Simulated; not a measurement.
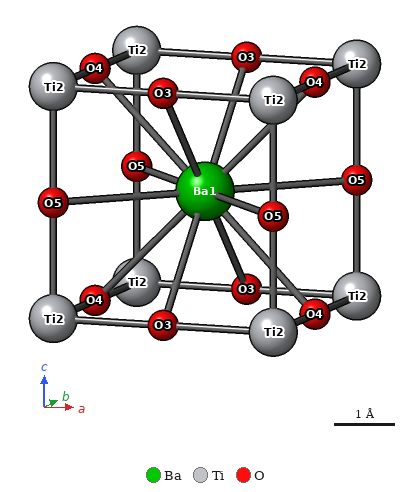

Fig. 1: The input geometry (ball-and-stick view of the cell of the calculation, seen slightly off an axis; atoms are numbered from 1 in the order of the input).

# Run report: BaTiO₃, single-point calculation

- system: BaTiO₃ (Pm-3m, 5 atoms in the cell)
- method: DFT HSE06, scalar-relativistic, plane waves, PAW, no spin polarisation (unnamed code)

The structure was built on a prototype by a generator; it need not be a known phase. Figures and captions count atoms from 1; the log counts them from 0 in places.

Output:
```
scf.n_extra_bands = 5 over 20 filled bands (N_el = 40.0): the run solves 25 bands
Engine: dft, aarch64-unknown-linux-gnu
Pseudopotentials: kind: paw
Pseudopotential: Ba, paw, valence charge 10, recommended cutoff 420 eV (normal), Ba.paw
Pseudopotential: Ti, paw, valence charge 12, recommended cutoff 420 eV (normal), Ti.paw
Pseudopotential: O, paw, valence charge 6, recommended cutoff 420 eV (normal), O.paw
Functional definition: HSE06
  parameter a = 0.25
  parameter omega = 0.11/bohr
  exchange = pbe_x - a*pbe_x_sr(omega) + a*exact_x_sr(omega)
  correlation = pbe_c
davidson cushion auto → on  (no smearing: the cushion is to keep the highest requested band from converging to the state above it; pin scf.eigensolver.cushion to override)
Crystal: 5 atoms, lattice volume = 62.565 Å³
Basis set: ecut = 420 eV, 1237 PW (Γ)
Bands: 25, of which v1, the nominal top of the filled ones, is band 20 counted from 1 (19 counted from 0)
Symmetry: 48 space group operations
Space group: Pm-3m (ITA 221), of the structure as read, at distance tolerance 4.0e-5 Å
k-points: 10 of 64
Non-local potential: Ba, projectors of the file, l = 0: 3, l = 1: 2, l = 2: 2, l = 3: 2
Non-local potential: Ti, projectors of the file, l = 0: 3, l = 1: 2, l = 2: 3, l = 3: 1
Non-local potential: O, projectors of the file, l = 0: 2, l = 1: 2, l = 2: 1
PAW form: soft (Blöchl's): semilocal exchange-correlation on the pseudo side does not see the compensation charge
PAW frozen core: Ba, regenerated for the run's functional, and the local potential with it (the file was generated under x = pbe(κ = 0.804, μ = 0.2195149727645171), c = pbe(β = 0.06672455060314922))
PAW frozen core: Ti, regenerated for the run's functional, and the local potential with it (the file was generated under x = pbe(κ = 0.804, μ = 0.2195149727645171), c = pbe(β = 0.06672455060314922))
PAW frozen core: O, regenerated for the run's functional, and the local potential with it (the file was generated under x = pbe(κ = 0.804, μ = 0.2195149727645171), c = pbe(β = 0.06672455060314922))
PAW one-centre angular grid: Ba, 194 points (default); XC on 64 Gauss nodes
PAW one-centre angular grid: Ti, 590 points (default); XC on 64 Gauss nodes
PAW one-centre angular grid: O, 110 points (default); XC on 96 Gauss nodes
Initial density: superposition of atomic densities (neutral atoms: chi_scale 0, normalization atom), corrected by the library's trained network
Initial wavefunctions: pseudopotential atomic-orbital guess
Functional: x = pbe(κ = 0.804, μ = 0.2195149727645171), c = pbe(β = 0.06672455060314922), warm-up for x = pbe(κ = 0.804, μ = 0.2195149727645171) + 0.25 (exact − pbe) at short range (hse, ω = 0.20786987370883472 Å⁻¹), c = pbe(β = 0.06672455060314922); HSE06 as pw.x's `hse` composes it (authors' and Libxc's form: `xc: wpbeh`)
SCF iter   1: F=—  HF=-10159.501186 eV  |F-HF|=—  |Δ(HF+E_count)|=         —  Δρ=1.75e-3  dr2=1.19e-3  ethr=1.77e-3  ⟨swp⟩=7.5  Hψ=1225  notcnv=0
preconditioner: auto → none  [insulator: Δε(μ)=1.852 eV  Ē_g=11.992 eV  n_scr=18 (ndim 8)  ℏωp=26.6 eV  f_vac=0.000]
SCF iter   2: F=—  HF=-10159.506003 eV  |F-HF|=—  |Δ(HF+E_count)|=   4.82e-3  Δρ=1.78e-3  dr2=1.72e-3  ethr=2.99e-6  ⟨swp⟩=7.4  Hψ=1219  notcnv=0  defer=2
SCF iter   3: F=-10159.505660 eV  HF=-10159.505752 eV  |F-HF|=9.19e-5  |Δ(HF+E_count)|=   2.51e-4  Δρ=5.82e-4  dr2=1.99e-4  ethr=2.99e-6  ⟨swp⟩=3.1  Hψ=664  notcnv=0  defer=1
SCF 1 stopped early in 3 iterations: F = -10159.505660 eV  dr2 = 1.99e-4
  greatest PAW one-centre occupation: 0.999 electrons in one spin orbital (limit 2), on the Ti atom at site 1 (counted from 0), in its partial waves of l = 0
Initial density: handed on by an earlier stage of this run
Initial wavefunctions: those handed on with the density
Functional: x = pbe(κ = 0.804, μ = 0.2195149727645171) + 0.25 (exact − pbe) at short range (hse, ω = 0.20786987370883472 Å⁻¹), c = pbe(β = 0.06672455060314922); HSE06 as pw.x's `hse` composes it (authors' and Libxc's form: `xc: wpbeh`)
Exchange kernel: α = 0.2500, screened, ω = 0.2079 Å⁻¹, Wigner–Seitz truncation, v(0) = 1034.1110 eV·Å³, q-mesh 4×4×4, nearest image of the exchange supercell L = 15.88 Å, pair-density grid 20×20×20, without the augmentation charges, whose exchange is taken in its separable form by FFT convolution over the k-point mesh (sized by the pseudopotential files, 27×27×27 at the most), smooth part of the exact exchange by density-matrix convolution
Frozen-core exchange: fock
SCF iter   1: F=—  HF=-10163.625115 eV  |F-HF|=—  |Δ(HF+E_count)|=         —  Δρ=2.95e-2  dr2=8.27e-1  ethr=4.98e-6  ⟨swp⟩=8.4  Hψ=1372  notcnv=0
preconditioner: auto → none  [insulator: Δε(μ)=4.127 eV  Ē_g=14.903 eV  n_scr=18 (ndim 8)  ℏωp=26.6 eV  f_vac=0.000]
SCF iter   2: F=—  HF=-10163.571010 eV  |F-HF|=—  |Δ(HF+E_count)|=   5.41e-2  Δρ=3.39e-2  dr2=7.92e-1  ethr=4.98e-6  ⟨swp⟩=7.4  Hψ=1318  notcnv=0
SCF iter   3: F=—  HF=-10163.416943 eV  |F-HF|=—  |Δ(HF+E_count)|=   1.54e-1  Δρ=4.38e-3  dr2=1.61e-2  ethr=4.98e-6  ⟨swp⟩=6.7  Hψ=1156  notcnv=0
SCF iter   4: F=—  HF=-10163.440280 eV  |F-HF|=—  |Δ(HF+E_count)|=   2.33e-2  Δρ=2.39e-3  dr2=4.70e-3  ethr=4.98e-6  ⟨swp⟩=4.0  Hψ=873  notcnv=0
iter 5 solved again at ethr=3.48e-7 eV; its pass at ethr=4.98e-6 eV (dr2=1.39e-4 eV) is discarded
SCF iter   5: F=—  HF=-10163.439266 eV  |F-HF|=—  |Δ(HF+E_count)|=   1.01e-3  Δρ=8.16e-4  dr2=1.81e-4  ethr=3.48e-7  ⟨swp⟩=3.4  Hψ=1219  notcnv=0
SCF iter   6: F=—  HF=-10163.439683 eV  |F-HF|=—  |Δ(HF+E_count)|=   4.17e-4  Δρ=4.54e-4  dr2=9.30e-5  ethr=3.46e-7  ⟨swp⟩=3.8  Hψ=726  notcnv=0
SCF iter   7: F=-10163.439659 eV  HF=-10163.439660 eV  |F-HF|=6.15e-8  |Δ(HF+E_count)|=   2.34e-5  Δρ=5.92e-5  dr2=2.78e-6  ethr=2.27e-7  ⟨swp⟩=3.5  Hψ=620  notcnv=0
SCF 2 stopped early in 7 iterations: F = -10163.439659 eV  dr2 = 2.78e-6
hybrid outer 1: dexx = +2.936e-2 eV, tail = 9.18e-5 eV
Exchange kernel: α = 0.2500, screened, ω = 0.2079 Å⁻¹, Wigner–Seitz truncation, v(0) = 1034.1110 eV·Å³, q-mesh 4×4×4, nearest image of the exchange supercell L = 15.88 Å, pair-density grid 20×20×20, without the augmentation charges, whose exchange is taken in its separable form by FFT convolution over the k-point mesh (sized by the pseudopotential files, 27×27×27 at the most), smooth part of the exact exchange by density-matrix convolution
Frozen-core exchange: fock
SCF iter   1: F=—  HF=-10163.438660 eV  |F-HF|=—  |Δ(HF+E_count)|=         —  Δρ=4.56e-5  dr2=6.57e-7  ethr=1.15e-6  ⟨swp⟩=3.0  Hψ=584  notcnv=0
preconditioner: auto → none  [insulator: Δε(μ)=3.257 eV  Ē_g=14.102 eV  n_scr=18 (ndim 8)  ℏωp=26.6 eV  f_vac=0.000]
SCF iter   2: F=—  HF=-10163.438665 eV  |F-HF|=—  |Δ(HF+E_count)|=   5.13e-6  Δρ=3.25e-5  dr2=2.53e-7  ethr=1.04e-9  ⟨swp⟩=5.8  Hψ=1130  notcnv=0
SCF iter   3: F=-10163.438665 eV  HF=-10163.438665 eV  |F-HF|=1.18e-8  |Δ(HF+E_count)|=   4.74e-8  Δρ=1.38e-5  dr2=5.31e-8  ethr=5.75e-10  ⟨swp⟩=2.6  Hψ=561  notcnv=0
SCF 3 converged in 3 iterations: F = -10163.438665 eV  dr2 = 5.31e-8
```

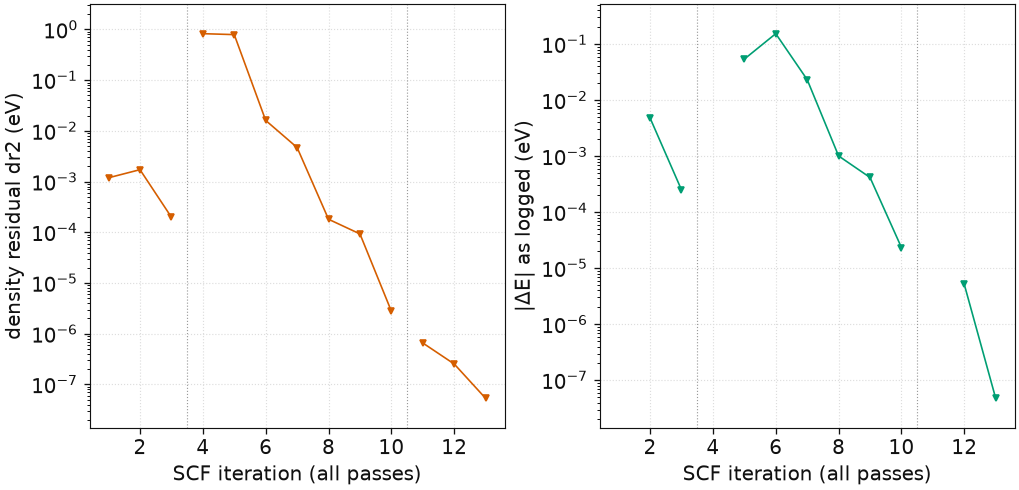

Fig. 2: Convergence of the self-consistent field: density residual dr2 and size of the energy change against the SCF iteration. The run starts with a semilocal functional; after that each stretch between dotted lines is one SCF of the hybrid functional between two exact rebuilds of the exchange operator by the outer loop. Early passes are stopped at a loose threshold. The passes take 3, 7 and 3 iterations.

```
hybrid outer 2: dexx = +1.669e-6 eV, tail = 1.76e-7 eV, Δε = 2.54e-3 eV (about 1.24e-4 eV left of the loop's levels)
the search or the solves at the SCF's close seem to have found levels that the self-consistency loop had missed (the run counts 1). By its estimate they hold under 1e-12 electrons; where the run keeps them, the occupations were computed again with them
NSCF: frozen V_eff on 4 k-points
hybrid SCF converged: 2 outer / 10 inner (+3 warm-up), last move |dexx| = 1.67e-6 eV, tail = 1.76e-7 eV
Stability not checked: this state was not tested for a lower state beside it, because the functional holds exact exchange (a hybrid, or Hartree-Fock), whose exchange loop this test does not read (fock_operator; see scf.lower_state_search)
Free energy (F): -10163.438665 eV
Frozen-core exchange: fock
Harris-Foulkes:  -10163.438665 eV  (|F-HF|=1.18e-8)
Internal energy: -10163.438665 eV  (E = F + TS)
E sigma→0 (E₀):  -10163.438665 eV
Fermi energy:    9.629727 eV
--- Per-component energies (eV) ---
  E_band       = -209.203484
  E_kinetic    = 974.644431
  E_local      = -2051.262327  (includes V_loc(G=0)·N_el)
  E_nonlocal   = 196.387474
  E_hartree    = 801.517289
  E_xc         = -395.935787
  E_vxc        = -437.228667  (∫ρ·V_xc dr)
  E_exx        = -117.227514  (= α·E_x^exact, valence–valence)
  E_paw        = -6727.111515  (= ΣΔE_a)
  E_vpaw       = -260.332598  (= ΣTr[D̂ρ^β])
  E_aug_tail   = 0.007454  (compensation charges beyond the density's cutoff)
  E_ewald      = -2844.058026
  E_core_change = -0.400145  (= ΣΔE_core)
  E_smearing   = -0.000000  (= −TS)
  E_closure    = -0.000000  (closes the sum)
  Σ components = -10163.438665   (vs F -10163.438665, Δ=-1.82e-12)
--- Band table (eV; the first three rows and the last of 10) ---
  k-point 0: bands = ["-51.2096", "-25.7903", "-25.7903", "-25.7903", "-16.2835", "-8.8864", "-8.2100", "-8.2100", "-0.4711", "-0.4711", "-0.4711", "7.1363", "7.1363", "7.1363", "8.3932", "8.3932", "8.3932", "9.5661", "9.5661", "9.5661", "12.8869", "12.8869", "12.8869", "15.1333", "15.1333"]
  k-point 1: bands = ["-51.2092", "-25.8197", "-25.7882", "-25.7882", "-16.2009", "-8.9843", "-8.1918", "-8.0750", "-0.3586", "-0.3586", "-0.2096", "6.1436", "6.9212", "6.9212", "7.9240", "7.9240", "7.9724", "8.3603", "9.1958", "9.1958", "12.9631", "13.9459", "13.9459", "15.1394", "16.5008"]
  k-point 2: bands = ["-51.2088", "-25.8491", "-25.7862", "-25.7862", "-16.1148", "-9.1766", "-8.1734", "-7.8154", "-0.2383", "-0.2383", "0.0539", "5.1744", "6.5803", "6.5803", "7.5475", "7.6061", "7.6944", "7.6944", "8.9015", "8.9015", "13.0428", "14.8745", "14.8745", "15.1436", "17.4354"]
  k-point 9: bands = ["-51.2070", "-25.8390", "-25.8390", "-25.8390", "-15.9286", "-7.9055", "-7.9055", "-7.9055", "-1.3393", "-1.3393", "-1.3393", "4.6222", "5.3405", "5.3405", "7.1835", "7.1835", "7.1835", "9.6297", "9.6297", "9.6297", "15.7121", "15.7121", "15.7121", "18.1785", "18.1785"]
```

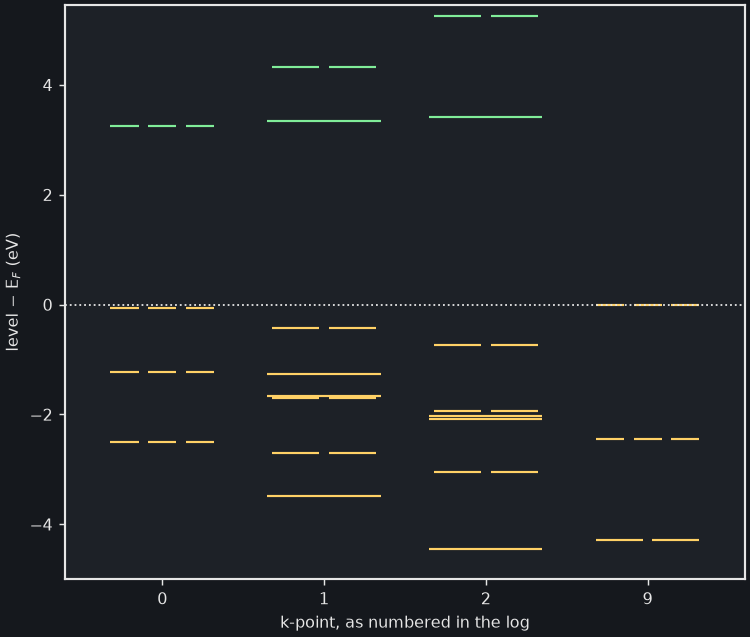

Fig. 3: Kohn–Sham levels near the Fermi level (dotted) at the few k-points that the log prints; levels within 0.02 eV of each other stand side by side. Among these points the highest filled and lowest empty levels are 3.26 eV apart, which is the gap on the mesh.

The run was set up as follows.

Input:
```yaml
crystal:
  lattice:
    - [3.9698681065, 0.0, 0.0]
    - [0.0, 3.9698681065, 0.0]
    - [0.0, 0.0, 3.9698681065]
  atoms:
    - { symbol: Ba, position: [0.5, 0.5, 0.5] }
    - { symbol: Ti, position: [0.0, 0.0, 0.0] }
    - { symbol: O, position: [0.5, 0.0, 0.0] }
    - { symbol: O, position: [0.0, 0.5, 0.0] }
    - { symbol: O, position: [0.0, 0.0, 0.5] }
basis:
  ecutwfc: 420
kpoints:
  mp_grid: { grid: [4, 4, 4] }
  band_path:
    path: [[0.0, 0.0, 0.0], [0.0, 0.5, 0.0], [0.5, 0.5, 0.0], [0.5, 0.5, 0.5]]
    npoints: 1
hamiltonian:
  xc: hse06
scf:
  occupations: { method: fixed }
  n_extra_bands: 5
output:
  eigenvalues: true
```

Command:
```bash
dft run input.yaml --threads 2 --pin off --max-ram 5120MiB --backend cpu --events-out ev --progress --plain --runs-dir out
```

Key numbers:

```tsv
quantity	value
outcome	converged
space group (tolerance 0.01 Å)	Pm-3m (221)
electrons treated	40
free energy	−10163.4387 eV
Fermi energy	9.630 eV
gap on the k-point mesh	3.26 eV
gap on the band path	3.26 eV
hardware	2 threads of Arm Neoverse V2, 24 GiB of memory available, shared host
wall time	30 s (CPU time 58 s)
peak memory	1.3 GiB
```
